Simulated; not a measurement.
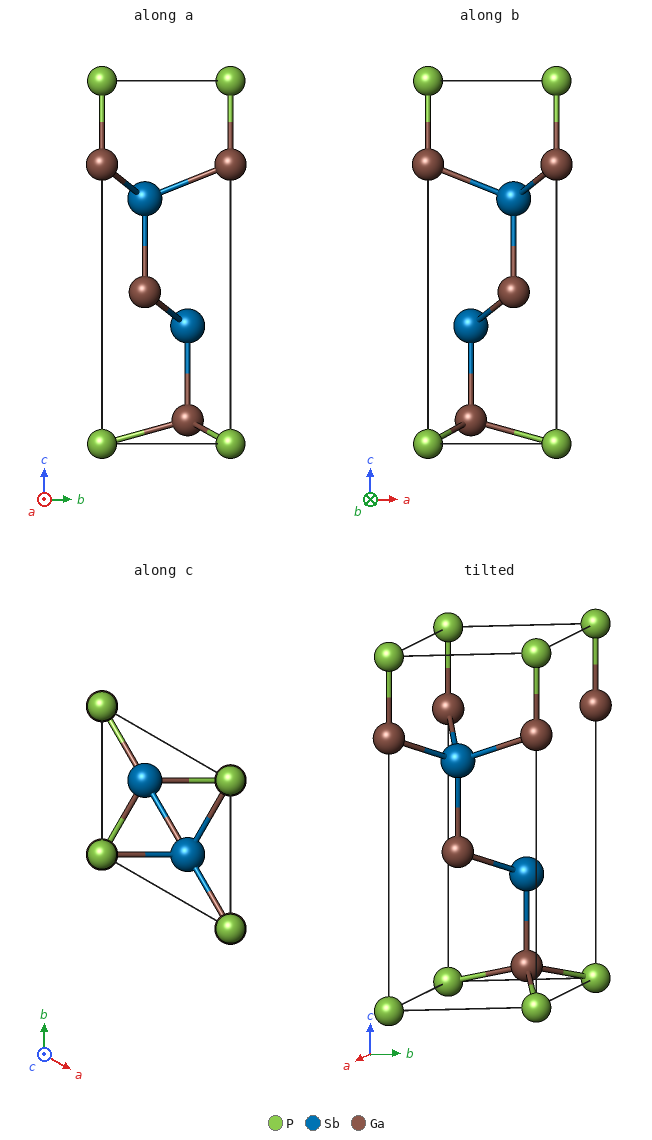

Drawn in the ball-and-stick manner and seen along the a axis, along the b axis, along the c axis and slightly off an axis. The conventional unit cell is outlined; an atom on or near a face, edge or corner is repeated at each equivalent position.

Lattice parameters: a = 4.187 Å, b = 4.187 Å, c = 10.245 Å, α = 90.00°, β = 90.00°, γ = 120.00°.

Reconstruct the structure as a table of Wyckoff sites, with free fractional coordinates to two decimals.

Space group P3m1 (No. 156).
| atom | site | x | y | z |
| --- | --- | --- | --- | --- |
| P | 1a | 0.00 | 0.00 | 0.00 |
| Sb | 1b | 0.3333 | 0.6667 | 0.32 |
| Sb | 1c | 0.6667 | 0.3333 | 0.67 |
| Ga | 1b | 0.3333 | 0.6667 | 0.06 |
| Ga | 1c | 0.6667 | 0.3333 | 0.42 |
| Ga | 1a | 0.00 | 0.00 | 0.77 |

The cell started as a structure type filled with these elements by a generator (whether the compound takes this form wasn't checked). Earlier steps of the study may have refined or changed the cell and positions. It went into a calculation with the program.
